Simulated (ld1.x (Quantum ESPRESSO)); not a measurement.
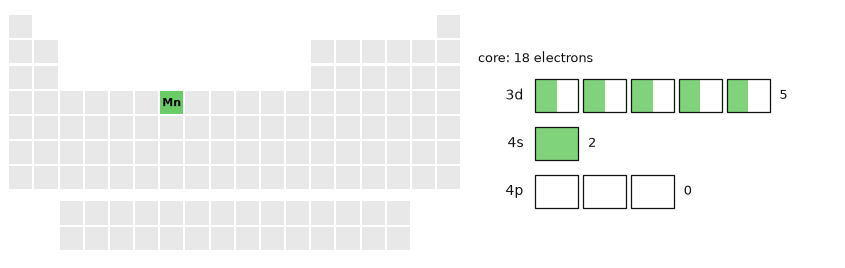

*Left, the place of manganese in the periodic table; right, the valence shells of the reference configuration: a box for each of the 2l + 1 orbitals, shaded by the share of the shell that is filled, with the electron count at the right.*

# Pseudopotential generation, with input and output: Mn

System: manganese (Mn, Z = 25), core [Ar], reference valence 3d5 4s2 4p0, valence charge 7.
Method: PAW potential, BP86, scalar-relativistic, made with ld1.x (Quantum ESPRESSO) 7.5.

**The input**
```
 &input
   title='Mn', zed=25., rel=1, dft='BP', iswitch=3,
   config='[Ar] 3d5 4s2 4p0',
   nld=3, rlderiv=2.70, eminld=-3.0, emaxld=5.0, deld=0.02
 /
 &inputp
   pseudotype=3, lpaw=.true., tm=.true., lloc=-1, rcloc=1.80,
   nlcc=.true., new_core_ps=.true.,
   which_augfun='BESSEL', rmatch_augfun=1.20,
   file_pseudopw='Mn.UPF', file_wfcaegen='ae.wfc', file_wfcncgen='nc.wfc', file_beta='beta', file_chi='chi', file_wfcusgen='us.wfc'
 /
6
4S  1  0   2.00   0.00  1.90  2.00  0.0
4S  1  0   0.00   4.05  1.90  2.00  0.0
4P  2  1   0.00   0.00  2.05  2.50  0.0
4P  2  1   0.00   1.90  2.05  2.50  0.0
3D  3  2   5.00   0.00  1.05  1.20  0.0
3D  3  2   0.00   0.60  1.05  1.20  0.0
 &test
   configts(1)='3d5 4s2 4p0'
 /
```

Launched with:
```bash
ld1.x < Mn.in > Mn.out
```

**Log**
```
     Program LD1 v.7.5
     --------------------------- All-electron run ----------------------------

     Mn
     scalar relativistic calculation

     atomic number is 25.00
     dft =BP   lsd =0 sic =0 latt =0  beta=0.20 tr2=1.0E-14
     Exchange-correlation= BP
                           (   1   1   1   1   0   0   0)
     mesh =1187 r(mesh) = 100.09544 a.u. xmin = -7.00 dx = 0.01250
     1 Ry =  13.60569312 eV, c = 137.03599908

     n l     nl                  e(Ry)          e(Ha)          e(eV)
     1 0     1S 1( 2.00)      -472.7407      -236.3703     -6431.9649
     2 0     2S 1( 2.00)       -54.7090       -27.3545      -744.3541
     2 1     2P 1( 6.00)       -46.3445       -23.1723      -630.5493
     3 0     3S 1( 2.00)        -6.3187        -3.1593       -85.9696
     3 1     3P 1( 6.00)        -4.0198        -2.0099       -54.6922
     3 2     3D 1( 5.00)        -0.5079        -0.2540        -6.9104
     4 0     4S 1( 2.00)        -0.3873        -0.1936        -5.2695
     4 1     4P 1( 0.00)        -0.1078        -0.0539        -1.4668

     final scf error:  3.0E-15 reached in  28 iterations

     Etot =   -2317.420821 Ry,   -1158.710411 Ha,  -31530.116532 eV

     Ekin =    2342.968349 Ry,    1171.484175 Ha,   31877.708356 eV
     Encl =   -5530.971512 Ry,   -2765.485756 Ha,  -75252.701067 eV
     Eh   =     975.267897 Ry,     487.633948 Ha,   13269.195713 eV
     Exc  =    -104.685555 Ry,     -52.342777 Ha,   -1424.319533 eV

     normalization and overlap integrals

     s(1S/1S) =  1.000000  <r> =   0.0609  <r2> =    0.0050  r(max) =   0.0400
     s(2S/2S) =  1.000000  <r> =   0.2794  <r2> =    0.0922  r(max) =   0.2331
     s(2P/2P) =  1.000000  <r> =   0.2471  <r2> =    0.0751  r(max) =   0.1885
     s(3S/3S) =  1.000000  <r> =   0.8514  <r2> =    0.8370  r(max) =   0.7361
     s(3P/3P) =  1.000000  <r> =   0.9042  <r2> =    0.9651  r(max) =   0.7547
     s(3D/3D) =  1.000000  <r> =   1.2244  <r2> =    2.0323  r(max) =   0.7642
     s(4S/4S) =  1.000000  <r> =   3.0762  <r2> =   10.9816  r(max) =   2.5058
     s(4P/4P) =  1.000000  <r> =   4.4121  <r2> =   23.3458  r(max) =   3.3825

     ------------------------ End of All-electron run ------------------------

     --------------------- Generating PAW atomic setup --------------------

      Generating local potential from pseudized AE potential:
      Matching radius rcloc =   1.8000

      Local pseudo, rcloc= 1.788 Estimated cut-off energy=     7.71 Ry

      Computing core charge for nlcc:

       r > 1.08 : true rho core
      Core charge pseudized with two Bessel functions
      Integrated core pseudo-charge :  10.42
      Wfc-us  4S rcutus= 1.976  Estimated cut-off energy=    30.68 Ry
      Wfc-us  4S rcutus= 1.976  Estimated cut-off energy=    17.68 Ry
      Wfc-us  4P rcutus= 2.475  Estimated cut-off energy=    11.63 Ry
      Wfc-us  4P rcutus= 2.475  Estimated cut-off energy=    15.41 Ry
      Wfc-us  3D rcutus= 1.199  Estimated cut-off energy=    79.33 Ry
      Wfc-us  3D rcutus= 1.199  Estimated cut-off energy=    84.94 Ry

     Required augmentation: BESSEL   radius:    1.200000
     Suggested rho cutoff for augmentation:  67.41 Ry

     Estimated PAW energy = -124.532850 Ryd

     The PAW screened D coefficients
     0.81400    -0.94724     0.00000     0.00000     0.00000     0.00000
    -0.94724     0.99004     0.00000     0.00000     0.00000     0.00000
     0.00000     0.00000     0.11674     0.23853     0.00000     0.00000
     0.00000     0.00000     0.23853     0.49416     0.00000     0.00000
     0.00000     0.00000     0.00000     0.00000    -3.21785    -2.09733
     0.00000     0.00000     0.00000     0.00000    -2.09733    -1.36221

     The PAW descreened D coefficients (US)
    -3.23307     0.49876     0.00000     0.00000     0.00000     0.00000
     0.49876     0.74117     0.00000     0.00000     0.00000     0.00000
     0.00000     0.00000     0.05642     0.05347     0.00000     0.00000
     0.00000     0.00000     0.05347     0.01970     0.00000     0.00000
     0.00000     0.00000     0.00000     0.00000    -1.84397    -1.09253
     0.00000     0.00000     0.00000     0.00000    -1.09253    -0.62883

     ------------------- End of pseudopotential generation -------------------

     --------------------------- All-electron run ----------------------------

     Mn
     scalar relativistic calculation

     atomic number is 25.00
     dft = SLA  PZ   B88  P86   lsd =0 sic =0 latt =0  beta=0.20 tr2=1.0E-14
     Exchange-correlation=  SLA  PZ   B88  P86
                           (   1   1   1   1   0   0   0)
     mesh =1187 r(mesh) = 100.09544 a.u. xmin = -7.00 dx = 0.01250
     1 Ry =  13.60569312 eV, c = 137.03599908

     n l     nl                  e(Ry)          e(Ha)          e(eV)
     1 0     1S 1( 2.00)      -472.7407      -236.3703     -6431.9649
     2 0     2S 1( 2.00)       -54.7090       -27.3545      -744.3541
     2 1     2P 1( 6.00)       -46.3445       -23.1723      -630.5493
     3 0     3S 1( 2.00)        -6.3187        -3.1593       -85.9696
     3 1     3P 1( 6.00)        -4.0198        -2.0099       -54.6922
     3 2     3D 1( 5.00)        -0.5079        -0.2540        -6.9104
     4 0     4S 1( 2.00)        -0.3873        -0.1936        -5.2695
     4 1     4P 1( 0.00)        -0.1078        -0.0539        -1.4668

     final scf error:  3.0E-15 reached in  28 iterations

     Etot =   -2317.420821 Ry,   -1158.710411 Ha,  -31530.116532 eV

     Ekin =    2342.968349 Ry,    1171.484175 Ha,   31877.708356 eV
     Encl =   -5530.971512 Ry,   -2765.485756 Ha,  -75252.701067 eV
     Eh   =     975.267897 Ry,     487.633948 Ha,   13269.195713 eV
     Exc  =    -104.685555 Ry,     -52.342777 Ha,   -1424.319533 eV

     normalization and overlap integrals

     s(1S/1S) =  1.000000  <r> =   0.0609  <r2> =    0.0050  r(max) =   0.0400
     s(2S/2S) =  1.000000  <r> =   0.2794  <r2> =    0.0922  r(max) =   0.2331
     s(2P/2P) =  1.000000  <r> =   0.2471  <r2> =    0.0751  r(max) =   0.1885
     s(3S/3S) =  1.000000  <r> =   0.8514  <r2> =    0.8370  r(max) =   0.7361
     s(3P/3P) =  1.000000  <r> =   0.9042  <r2> =    0.9651  r(max) =   0.7547
     s(3D/3D) =  1.000000  <r> =   1.2244  <r2> =    2.0323  r(max) =   0.7642
     s(4S/4S) =  1.000000  <r> =   3.0762  <r2> =   10.9816  r(max) =   2.5058
     s(4P/4P) =  1.000000  <r> =   4.4121  <r2> =   23.3458  r(max) =   3.3825

     ------------------------ End of All-electron run ------------------------

     Computing logarithmic derivative in   2.68423

       Warning: n=1, l=0 expected 0 nodes, found 1
       Setting wfc to zero for this iteration
       (This warning will only be printed once per wavefunction)

       Zero norm: self consistency problem; state:  2 (l=  0, j=0.0)

       Warning: n=3, l=2 expected 0 nodes, found 1
       Setting wfc to zero for this iteration
       (This warning will only be printed once per wavefunction)

       Zero norm: self consistency problem; state:  2 (l=  0, j=0.0)
       Zero norm: self consistency problem; state:  2 (l=  0, j=0.0)
       Zero norm: self consistency problem; state:  2 (l=  0, j=0.0)
       Zero norm: self consistency problem; state:  2 (l=  0, j=0.0)
       Zero norm: self consistency problem; state:  2 (l=  0, j=0.0)
       Zero norm: self consistency problem; state:  2 (l=  0, j=0.0)
       Zero norm: self consistency problem; state:  2 (l=  0, j=0.0)
       Zero norm: self consistency problem; state:  2 (l=  0, j=0.0)
       Zero norm: self consistency problem; state:  2 (l=  0, j=0.0)
       Zero norm: self consistency problem; state:  2 (l=  0, j=0.0)
       Zero norm: self consistency problem; state:  2 (l=  0, j=0.0)
       Zero norm: self consistency problem; state:  2 (l=  0, j=0.0)
       Zero norm: self consistency problem; state:  2 (l=  0, j=0.0)
       Zero norm: self consistency problem; state:  2 (l=  0, j=0.0)
       Zero norm: self consistency problem; state:  2 (l=  0, j=0.0)
       Zero norm: self consistency problem; state:  2 (l=  0, j=0.0)
       Zero norm: self consistency problem; state:  2 (l=  0, j=0.0)
       Zero norm: self consistency problem; state:  2 (l=  0, j=0.0)
       Zero norm: self consistency problem; state:  2 (l=  0, j=0.0)
       Zero norm: self consistency problem; state:  2 (l=  0, j=0.0)
       Zero norm: self consistency problem; state:  2 (l=  0, j=0.0)

 %%%%%%%%%%%%%%%%%%%%%%%%%%%%%%%%%%%%%%%%%%%%%%%%%%%%%%%%%%%%%%%%%%%%%%%%%%%%%%
     Error in routine run_pseudo (1):
     Errors in PS-KS equation
 %%%%%%%%%%%%%%%%%%%%%%%%%%%%%%%%%%%%%%%%%%%%%%%%%%%%%%%%%%%%%%%%%%%%%%%%%%%%%%

     stopping ...
```

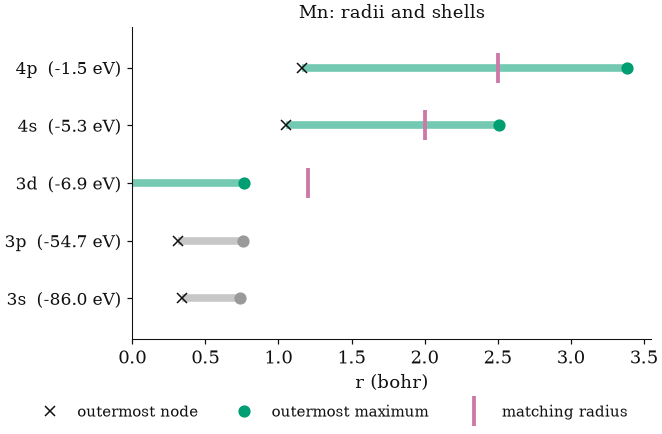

*Outer shells of the all-electron reference atom: each bar runs from the outermost node (or the nucleus) to the outermost maximum of u(r); the tick is the radius chosen for the pseudo-wave. Shells without a tick have no pseudo-wave of their own. Levels, nodes and maxima are from ld1.x, scalar-relativistic.*

- Radii against the shells: 3d: 1.20 bohr, outside the maximum; 4s: 2.00 bohr, between node and maximum; 4p: 2.50 bohr, between node and maximum.

**What the run reported**

- outcome: ended with an error
- hardware: 1 CPU thread, shared host
- wall time: 1.1 s

**Diagnosis**

The generator stopped with the message “run_pseudo: Errors in PS-KS equation”. In words: the pseudo-atom solver did not find the valence states with the expected number of nodes, which is the usual sign of a ghost state.
